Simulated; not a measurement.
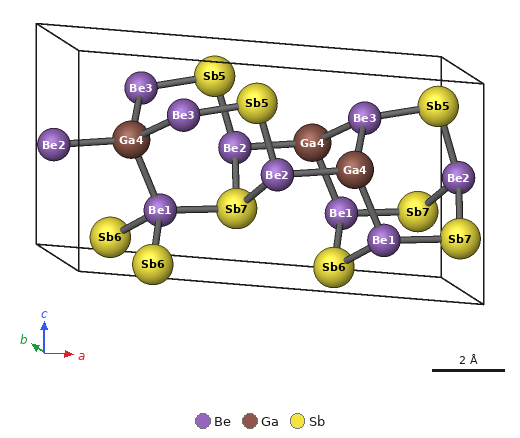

The starting structure (ball-and-stick view of the cell 2 times as large as that of the calculation, set on its symmetry axes, seen slightly off an axis; atoms are numbered from 1 in the order of the input). An atom can appear more than once, as a periodic image. Near neighbours in the periodic cell (some may lie outside the picture): Be has 1 Ga at 2.27 to 2.30 Å and 3 Sb at 2.19 to 2.32 Å; Be has 2 Ga at 2.28 Å and 2 Sb at 2.19 to 2.31 Å; Ga has 4 Be at 2.27 to 2.30 Å; Sb has 2 Be at 2.19 Å; Sb has 3 Be at 2.27 to 2.32 Å.

## Run report: Be$_{3}$GaSb$_{3}$, geometry relaxation (part 1 of 2)

- system: Be$_{3}$GaSb$_{3}$ (Cm, 7 atoms in the cell)
- method: DFT, PBEsol, plane waves, PAW, no spin polarisation

The structure was built on a prototype by a generator; it need not be a known phase. Figures and captions count atoms from 1; the log counts them from 0 in places.

### The program's output
```
Engine: dft, aarch64-unknown-linux-gnu
Pseudopotentials: kind: paw
Pseudopotential: Be, paw, valence charge 2, recommended cutoff 420 eV (normal), Be.paw
Pseudopotential: Ga, paw, valence charge 13, recommended cutoff 420 eV (normal), Ga.paw
Pseudopotential: Sb, paw, valence charge 15, recommended cutoff 420 eV (normal), Sb.paw
Functional definition: PBEsol
  exchange = pbesol_x
  correlation = pbesol_c
Crystal: 7 atoms, lattice volume = 138.858 Å³
Basis set: ecut = 420 eV, 2699 PW (Γ), exchange–correlation on 90×90×90 points (8 copies of the dense FFT grid, shifted against one another)
Bands: 39, of which v1, the nominal top of the filled ones, is band 32 counted from 1 (31 counted from 0)
Symmetry: 2 space group operations
Space group: Cm (ITA 8), of the structure as read, at distance tolerance 5.2e-5 Å
k-points: 47 of 144 (time reversal used)
Non-local potential: Be, projectors of the file, l = 0: 2, l = 1: 2, l = 2: 1
Non-local potential: Ga, projectors of the file, l = 0: 2, l = 1: 2, l = 2: 3, l = 3: 1
Non-local potential: Sb, projectors of the file, l = 0: 2, l = 1: 2, l = 2: 2, l = 3: 2
PAW form: soft (Blöchl's): semilocal exchange-correlation on the pseudo side does not see the compensation charge
PAW frozen core: Be, regenerated for the run's functional, and the local potential with it (the file was generated under x = pbe(κ = 0.804, μ = 0.2195149727645171), c = pbe(β = 0.06672455060314922))
PAW frozen core: Ga, regenerated for the run's functional, and the local potential with it (the file was generated under x = pbe(κ = 0.804, μ = 0.2195149727645171), c = pbe(β = 0.06672455060314922))
PAW frozen core: Sb, regenerated for the run's functional, and the local potential with it (the file was generated under x = pbe(κ = 0.804, μ = 0.2195149727645171), c = pbe(β = 0.06672455060314922))
PAW one-centre angular grid: Be, 110 points (default); XC on 64 Gauss nodes
PAW one-centre angular grid: Ga, 590 points (default); XC on 64 Gauss nodes
PAW one-centre angular grid: Sb, 590 points (default); XC on 64 Gauss nodes
Initial density: superposition of atomic densities (neutral atoms: chi_scale 0, normalization atom), corrected by the library's trained network
Initial wavefunctions: pseudopotential atomic-orbital guess
Functional: x = pbesol(κ = 0.804, μ = 0.12345679012345678), c = pbesol(β = 0.046)
SCF iter   1: F=—  HF=-23233.882543 eV  |F-HF|=—  |Δ(HF+E_count)|=         —  Δρ=6.01e-3  dr2=1.84e-1  ethr=1.77e-3  ⟨swp⟩=11.7  Hψ=9369  notcnv=0  defer=6
preconditioner: auto → Kerker (q_TF=auto, 2.398 Å⁻¹)  [metal: Δε(μ)=0.009 eV  Ē_g=10.237 eV  σ=0.030 eV  W_gap=0.08  n_scr=34 (ndim 8)  ℏωp=18.4 eV  f_vac=0.000  D(μ)=3.74/eV (n_scr^D=28)]
SCF iter   2: F=—  HF=-23233.855354 eV  |F-HF|=—  |Δ(HF+E_count)|=   2.72e-2  Δρ=3.31e-3  dr2=5.13e-2  ethr=2.87e-4  ⟨swp⟩=1.8  Hψ=2309  notcnv=0  defer=34
SCF iter   3: F=—  HF=-23233.846011 eV  |F-HF|=—  |Δ(HF+E_count)|=   9.34e-3  Δρ=8.27e-4  dr2=1.44e-3  ethr=8.01e-5  ⟨swp⟩=2.5  Hψ=2392  notcnv=0  defer=47
SCF iter   4: F=—  HF=-23233.845796 eV  |F-HF|=—  |Δ(HF+E_count)|=   2.14e-4  Δρ=3.34e-4  dr2=3.25e-4  ethr=2.25e-6  ⟨swp⟩=2.0  Hψ=3070  notcnv=0  defer=47
SCF iter   5: F=—  HF=-23233.845768 eV  |F-HF|=—  |Δ(HF+E_count)|=   2.83e-5  Δρ=1.63e-4  dr2=4.25e-5  ethr=5.07e-7  ⟨swp⟩=2.0  Hψ=2577  notcnv=0  defer=47
SCF iter   6: F=—  HF=-23233.845755 eV  |F-HF|=—  |Δ(HF+E_count)|=   1.30e-5  Δρ=9.17e-5  dr2=1.46e-5  ethr=6.64e-8  ⟨swp⟩=2.0  Hψ=2575  notcnv=0  defer=47
SCF iter   7: F=—  HF=-23233.845748 eV  |F-HF|=—  |Δ(HF+E_count)|=   6.54e-6  Δρ=3.16e-5  dr2=2.56e-6  ethr=2.27e-8  ⟨swp⟩=2.0  Hψ=2492  notcnv=0  defer=47
SCF iter   8: F=—  HF=-23233.845748 eV  |F-HF|=—  |Δ(HF+E_count)|=   1.81e-7  Δρ=7.70e-6  dr2=1.94e-7  ethr=4.00e-9  ⟨swp⟩=2.0  Hψ=2203  notcnv=0  defer=47
SCF iter   9: F=-23233.845748 eV  HF=-23233.845748 eV  |F-HF|=1.09e-8  |Δ(HF+E_count)|=   1.41e-8  Δρ=2.68e-6  dr2=2.09e-8  ethr=1.56e-10  ⟨swp⟩=4.6  Hψ=5849  notcnv=0
SCF 1 converged in 9 iterations: F = -23233.845748 eV  dr2 = 2.09e-8
  greatest PAW one-centre occupation: 0.997 electrons in one spin orbital (limit 2), on the Sb atom at site 4 (counted from 0), in its partial waves of l = 2
relax step   1: F+E_penalty+E_count = -23233.84574813 eV  Δ(F+E_penalty+E_count) = +0.000e0 eV  max|allowed force component| = 1.893e0 eV/Å  Δτ_max = 0.0000 Å  P = +6.380 GPa  Ω = 138.858 Å³  (9 SCF iters, dr2 threshold 1.00e-7 eV, accepted)
Crystal: 7 atoms, lattice volume = 144.712 Å³
Basis set: ecut = 420 eV, 2839 PW (Γ), exchange–correlation on 90×90×90 points (8 copies of the dense FFT grid, shifted against one another)
Initial density: handed on by an earlier stage of this run
Initial wavefunctions: those handed on with the density
iter 1 solved again at ethr=3.66e-4 eV; its pass at ethr=3.10e-3 eV (dr2=2.34e-1 eV) is discarded
SCF iter   1: F=—  HF=-23234.481338 eV  |F-HF|=—  |Δ(HF+E_count)|=         —  Δρ=9.50e-3  dr2=2.37e-1  ethr=3.66e-4  ⟨swp⟩=1.4  Hψ=10290  notcnv=0
preconditioner: auto → Kerker (q_TF=auto, 2.381 Å⁻¹)  [metal: Δε(μ)=0.026 eV  Ē_g=10.115 eV  σ=0.030 eV  W_gap=0.21  n_scr=34 (ndim 8)  ℏωp=18.0 eV  f_vac=0.000  D(μ)=4.09/eV (n_scr^D=28)]
SCF iter   2: F=—  HF=-23234.441308 eV  |F-HF|=—  |Δ(HF+E_count)|=   4.00e-2  Δρ=5.42e-3  dr2=8.44e-2  ethr=3.66e-4  ⟨swp⟩=2.0  Hψ=2147  notcnv=0
SCF iter   3: F=—  HF=-23234.420463 eV  |F-HF|=—  |Δ(HF+E_count)|=   2.08e-2  Δρ=8.67e-4  dr2=1.46e-3  ethr=1.32e-4  ⟨swp⟩=3.0  Hψ=2727  notcnv=0
SCF iter   4: F=—  HF=-23234.420306 eV  |F-HF|=—  |Δ(HF+E_count)|=   1.57e-4  Δρ=5.11e-4  dr2=3.60e-4  ethr=2.28e-6  ⟨swp⟩=2.0  Hψ=2691  notcnv=0
SCF iter   5: F=—  HF=-23234.420065 eV  |F-HF|=—  |Δ(HF+E_count)|=   2.40e-4  Δρ=2.20e-4  dr2=9.84e-5  ethr=5.63e-7  ⟨swp⟩=2.0  Hψ=2524  notcnv=0
SCF iter   6: F=—  HF=-23234.420060 eV  |F-HF|=—  |Δ(HF+E_count)|=   5.52e-6  Δρ=5.15e-5  dr2=8.40e-6  ethr=1.54e-7  ⟨swp⟩=2.6  Hψ=2552  notcnv=0
SCF iter   7: F=-23234.420059 eV  HF=-23234.420059 eV  |F-HF|=2.59e-7  |Δ(HF+E_count)|=   5.45e-7  Δρ=1.37e-5  dr2=6.06e-7  ethr=1.09e-9  ⟨swp⟩=3.5  Hψ=7459  notcnv=0
SCF 2 converged in 7 iterations: F = -23234.420059 eV  dr2 = 6.06e-7
  greatest PAW one-centre occupation: 0.996 electrons in one spin orbital (limit 2), on the Sb atom at site 4 (counted from 0), in its partial waves of l = 2
relax step   2: F+E_penalty+E_count = -23234.42005902 eV  Δ(F+E_penalty+E_count) = -5.743e-1 eV  max|allowed force component| = 4.032e-1 eV/Å  Δτ_max = 0.1947 Å  P = +1.509 GPa  Ω = 144.712 Å³  energy of the carried Pulay correction = -1.165e-3 eV  (7 SCF iters, dr2 threshold 7.00e-7 eV, accepted)
[... from here on the SCF iterations and repeated set-up lines of each step are left out, up to the last step ...]
SCF 3 converged in 7 iterations: F = -23234.625308 eV  dr2 = 6.43e-7
relax step   3: F+E_penalty+E_count = -23234.62530842 eV  Δ(F+E_penalty+E_count) = -2.052e-1 eV  max|allowed force component| = 5.775e-1 eV/Å  Δτ_max = 0.1940 Å  P = +0.392 GPa  Ω = 147.021 Å³  energy of the carried Pulay correction = -1.611e-3 eV  (7 SCF iters, dr2 threshold 7.00e-7 eV, accepted)
SCF 4 converged in 8 iterations: F = -23234.910311 eV  dr2 = 1.54e-7
relax step   4: F+E_penalty+E_count = -23234.91031113 eV  Δ(F+E_penalty+E_count) = -2.850e-1 eV  max|allowed force component| = 5.735e-1 eV/Å  Δτ_max = 0.1961 Å  P = -0.832 GPa  Ω = 151.178 Å³  energy of the carried Pulay correction = -2.396e-3 eV  (8 SCF iters, dr2 threshold 7.00e-7 eV, accepted)
SCF 5 converged in 8 iterations: F = -23235.162419 eV  dr2 = 1.98e-7
relax step   5: F+E_penalty+E_count = -23235.16241919 eV  Δ(F+E_penalty+E_count) = -2.521e-1 eV  max|allowed force component| = 3.534e-1 eV/Å  Δτ_max = 0.1949 Å  P = -1.397 GPa  Ω = 152.617 Å³  energy of the carried Pulay correction = -2.663e-3 eV  (8 SCF iters, dr2 threshold 7.00e-7 eV, accepted)
SCF 6 converged in 8 iterations: F = -23235.456996 eV  dr2 = 2.13e-7
relax step   6: F+E_penalty+E_count = -23235.45699646 eV  Δ(F+E_penalty+E_count) = -2.946e-1 eV  max|allowed force component| = 6.611e-1 eV/Å  Δτ_max = 0.1919 Å  P = -1.251 GPa  Ω = 150.997 Å³  energy of the carried Pulay correction = -2.362e-3 eV  (8 SCF iters, dr2 threshold 7.00e-7 eV, accepted)
SCF 7 converged in 8 iterations: F = -23235.757636 eV  dr2 = 2.44e-7
relax step   7: F+E_penalty+E_count = -23235.75763577 eV  Δ(F+E_penalty+E_count) = -3.006e-1 eV  max|allowed force component| = 5.965e-1 eV/Å  Δτ_max = 0.1949 Å  P = -0.519 GPa  Ω = 147.587 Å³  energy of the carried Pulay correction = -1.719e-3 eV  (8 SCF iters, dr2 threshold 7.00e-7 eV, accepted)
SCF 8 converged in 8 iterations: F = -23235.906856 eV  dr2 = 3.70e-7
relax step   8: F+E_penalty+E_count = -23235.90685608 eV  Δ(F+E_penalty+E_count) = -1.492e-1 eV  max|allowed force component| = 4.630e-1 eV/Å  Δτ_max = 0.1923 Å  P = +0.934 GPa  Ω = 142.763 Å³  energy of the carried Pulay correction = -7.822e-4 eV  (8 SCF iters, dr2 threshold 7.00e-7 eV, accepted)
SCF 9 converged in 8 iterations: F = -23236.069296 eV  dr2 = 5.90e-8
relax step   9: F+E_penalty+E_count = -23236.06929578 eV  Δ(F+E_penalty+E_count) = -1.624e-1 eV  max|allowed force component| = 4.032e-1 eV/Å  Δτ_max = 0.2000 Å  P = +0.573 GPa  Ω = 141.684 Å³  energy of the carried Pulay correction = -5.682e-4 eV  (8 SCF iters, dr2 threshold 7.00e-7 eV, accepted)
SCF 10 converged in 8 iterations: F = -23236.248770 eV  dr2 = 1.38e-7
relax step  10: F+E_penalty+E_count = -23236.24876994 eV  Δ(F+E_penalty+E_count) = -1.795e-1 eV  max|allowed force component| = 3.878e-1 eV/Å  Δτ_max = 0.1969 Å  P = -0.331 GPa  Ω = 141.365 Å³  energy of the carried Pulay correction = -5.048e-4 eV  (8 SCF iters, dr2 threshold 7.00e-7 eV, accepted)
SCF 11 converged in 8 iterations: F = -23236.390567 eV  dr2 = 1.01e-7
relax step  11: F+E_penalty+E_count = -23236.39056733 eV  Δ(F+E_penalty+E_count) = -1.418e-1 eV  max|allowed force component| = 3.578e-1 eV/Å  Δτ_max = 0.1953 Å  P = -0.456 GPa  Ω = 139.556 Å³  energy of the carried Pulay correction = -1.414e-4 eV  (8 SCF iters, dr2 threshold 7.00e-7 eV, accepted)
SCF 12 converged in 7 iterations: F = -23236.522488 eV  dr2 = 1.62e-7
relax step  12: F+E_penalty+E_count = -23236.52248815 eV  Δ(F+E_penalty+E_count) = -1.319e-1 eV  max|allowed force component| = 2.469e-1 eV/Å  Δτ_max = 0.1954 Å  P = -0.577 GPa  Ω = 137.319 Å³  energy of the carried Pulay correction = +3.143e-4 eV  (7 SCF iters, dr2 threshold 7.00e-7 eV, accepted)
SCF 13 converged in 7 iterations: F = -23236.617749 eV  dr2 = 3.49e-7
relax step  13: F+E_penalty+E_count = -23236.61774937 eV  Δ(F+E_penalty+E_count) = -9.526e-2 eV  max|allowed force component| = 2.185e-1 eV/Å  Δτ_max = 0.1906 Å  P = +0.070 GPa  Ω = 134.580 Å³  energy of the carried Pulay correction = +8.824e-4 eV  (7 SCF iters, dr2 threshold 7.00e-7 eV, accepted)
SCF 14 converged in 8 iterations: F = -23236.596540 eV  dr2 = 7.64e-8
relax step  14: F+E_penalty+E_count = -23236.59654023 eV  Δ(F+E_penalty+E_count) = +2.121e-2 eV  max|allowed force component| = 3.764e-1 eV/Å  Δτ_max = 0.1938 Å  P = +0.707 GPa  Ω = 132.325 Å³  energy of the carried Pulay correction = +1.359e-3 eV  (8 SCF iters, dr2 threshold 7.00e-7 eV, rejected (line search))
SCF 15 converged in 12 iterations: F = -23236.648990 eV  dr2 = 6.90e-12
relax step  15: F+E_penalty+E_count = -23236.64898989 eV  Δ(F+E_penalty+E_count) = -3.124e-2 eV  max|allowed force component| = 1.629e-1 eV/Å  Δτ_max = 0.0944 Å  P = -0.565 GPa  Ω = 135.596 Å³  energy of the carried Pulay correction = +6.703e-4 eV  (12 SCF iters, accepted)
SCF 16 converged in 6 iterations: F = -23236.656219 eV  dr2 = 4.81e-7
relax step  16: F+E_penalty+E_count = -23236.65621950 eV  Δ(F+E_penalty+E_count) = -7.230e-3 eV  max|allowed force component| = 1.109e-1 eV/Å  Δτ_max = 0.0821 Å  P = +0.053 GPa  Ω = 134.736 Å³  energy of the carried Pulay correction = +8.499e-4 eV  (6 SCF iters, dr2 threshold 7.00e-7 eV, accepted)
SCF 17 converged in 6 iterations: F = -23236.659393 eV  dr2 = 3.34e-7
relax step  17: F+E_penalty+E_count = -23236.65939290 eV  Δ(F+E_penalty+E_count) = -3.173e-3 eV  max|allowed force component| = 3.308e-2 eV/Å  Δτ_max = 0.0308 Å  P = +0.022 GPa  Ω = 135.037 Å³  energy of the carried Pulay correction = +7.868e-4 eV  (6 SCF iters, dr2 threshold 7.00e-7 eV, accepted)
SCF 18 converged in 7 iterations: F = -23236.659219 eV  dr2 = 2.78e-8
relax step  18: F+E_penalty+E_count = -23236.65921868 eV  Δ(F+E_penalty+E_count) = +1.742e-4 eV  max|allowed force component| = 4.211e-2 eV/Å  Δτ_max = 0.0389 Å  P = -0.033 GPa  Ω = 135.415 Å³  energy of the carried Pulay correction = +7.080e-4 eV  (7 SCF iters, dr2 threshold 6.84e-8 eV, rejected (line search))
SCF 19 converged in 9 iterations: F = -23236.660681 eV  dr2 = 4.85e-11
relax step  19: F+E_penalty+E_count = -23236.66068145 eV  Δ(F+E_penalty+E_count) = -1.289e-3 eV  max|allowed force component| = 1.080e-2 eV/Å  Δτ_max = 0.0194 Å  P = -0.012 GPa  Ω = 135.196 Å³  energy of the carried Pulay correction = +7.536e-4 eV  (9 SCF iters, accepted)
SCF 20 converged in 6 iterations: F = -23236.660809 eV  dr2 = 3.09e-9
relax step  20: F+E_penalty+E_count = -23236.66080852 eV  Δ(F+E_penalty+E_count) = -1.271e-4 eV  max|allowed force component| = 6.319e-3 eV/Å  Δτ_max = 0.0050 Å  P = -0.001 GPa  Ω = 135.165 Å³  energy of the carried Pulay correction = +7.602e-4 eV  (6 SCF iters, dr2 threshold 7.70e-9 eV, accepted)
SCF 21 converged in 9 iterations: F = -23236.663098 eV  dr2 = 1.74e-12
relax step  21: F+E_penalty+E_count = -23236.66309817 eV  Δ(F+E_penalty+E_count) = -2.290e-3 eV  max|allowed force component| = 5.845e-3 eV/Å  Δτ_max = 0.0000 Å  P = +0.032 GPa  Ω = 135.165 Å³  stress off target by 8.49e-2 GPa  SCF on the basis re-selected at this cell (its energy is not comparable with the rows above)  (9 SCF iters)
SCF 22 converged in 5 iterations: F = -23236.663124 eV  dr2 = 1.27e-8
relax step  22: F+E_penalty+E_count = -23236.66312374 eV  Δ(F+E_penalty+E_count) = -2.557e-5 eV  max|allowed force component| = 3.103e-3 eV/Å  Δτ_max = 0.0021 Å  P = -0.002 GPa  Ω = 135.203 Å³  energy of the carried Pulay correction = -8.250e-6 eV  (5 SCF iters, dr2 threshold 1.80e-8 eV, accepted)
iter 1 solved again at ethr=1.92e-6 eV; its pass at ethr=3.10e-3 eV (dr2=1.23e-3 eV) is discarded
SCF iter   1: F=—  HF=-23236.663155 eV  |F-HF|=—  |Δ(HF+E_count)|=         —  Δρ=4.68e-6  dr2=2.49e-8  ethr=1.92e-6  ⟨swp⟩=3.0  Hψ=12945  notcnv=0
eigensolver tolerance schedule: the retry pair's looser diagonalisation over-reported the residual by 49496.07 of it (diagonalisation noise at an unbounded share of the residual, at the tolerance the schedule requests for it); recorded, not acted on — ethr = c·dr2/N_el stays at c = 1.0e-1
preconditioner: auto → Kerker (q_TF=auto, 2.409 Å⁻¹)  [metal: Δε(μ)=0.032 eV  Ē_g=10.507 eV  σ=0.030 eV  W_gap=0.26  n_scr=24 (ndim 8)  ℏωp=18.6 eV  f_vac=0.000  D(μ)=1.86/eV (n_scr^D=6)]
SCF iter   2: F=—  HF=-23236.663129 eV  |F-HF|=—  |Δ(HF+E_count)|=   2.65e-5  Δρ=3.74e-6  dr2=1.41e-8  ethr=3.88e-11  ⟨swp⟩=4.0  Hψ=4264  notcnv=0
SCF iter   3: F=—  HF=-23236.663129 eV  |F-HF|=—  |Δ(HF+E_count)|=   9.17e-9  Δρ=2.00e-6  dr2=7.17e-9  ethr=2.21e-11  ⟨swp⟩=2.0  Hψ=2092  notcnv=0
SCF iter   4: F=—  HF=-23236.663129 eV  |F-HF|=—  |Δ(HF+E_count)|=  2.18e-11  Δρ=1.88e-6  dr2=3.32e-9  ethr=1.12e-11  ⟨swp⟩=2.0  Hψ=2627  notcnv=0
SCF iter   5: F=—  HF=-23236.663129 eV  |F-HF|=—  |Δ(HF+E_count)|=   1.03e-9  Δρ=1.59e-6  dr2=1.80e-9  ethr=5.19e-12  ⟨swp⟩=2.0  Hψ=2068  notcnv=0
SCF iter   6: F=—  HF=-23236.663129 eV  |F-HF|=—  |Δ(HF+E_count)|=  9.60e-10  Δρ=9.35e-7  dr2=5.87e-10  ethr=2.81e-12  ⟨swp⟩=2.0  Hψ=2068  notcnv=0
SCF iter   7: F=—  HF=-23236.663129 eV  |F-HF|=—  |Δ(HF+E_count)|=  3.71e-10  Δρ=3.15e-7  dr2=7.18e-11  ethr=1.00e-12  ⟨swp⟩=2.0  Hψ=2068  notcnv=0
SCF iter   8: F=-23236.663129 eV  HF=-23236.663129 eV  |F-HF|=1.09e-11  |Δ(HF+E_count)|=  6.18e-11  Δρ=8.47e-8  dr2=4.43e-12  ethr=1.00e-12  ⟨swp⟩=4.1  Hψ=5646  notcnv=0
SCF 23 converged in 8 iterations: F = -23236.663129 eV  dr2 = 4.43e-12
relax step  23: F+E_penalty+E_count = -23236.66312860 eV  Δ(F+E_penalty+E_count) = -4.861e-6 eV  max|allowed force component| = 3.087e-3 eV/Å  Δτ_max = 0.0000 Å  P = -0.002 GPa  Ω = 135.203 Å³  stress off target by 7.01e-3 GPa  SCF on the basis re-selected at this cell (its energy is not comparable with the rows above)  (8 SCF iters)
```

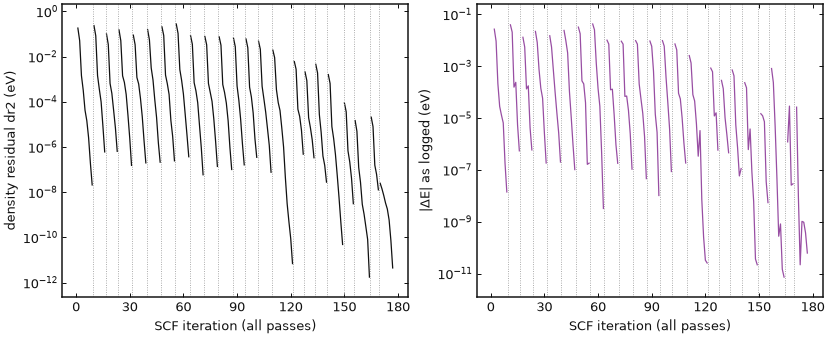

Convergence of the self-consistent field: density residual dr2 and size of the energy change against the SCF iteration. The dotted lines part the SCF passes of the relaxation: geometry steps, rejected trials and re-solves on a re-selected basis. The 23 passes take 5 to 12 iterations each, 177 in all.

The PBEsol relaxation behind this (7 atoms in its input) took 3 min of wall time on 4 threads of Arm Neoverse V1, with a peak memory of 0.59 GiB. Command: `dft run input.yaml --threads 4 --pin off --max-ram 4608MiB --backend cpu --events-out ev --progress --plain --runs-dir out`. The host was shared with other jobs. The program was a development build.
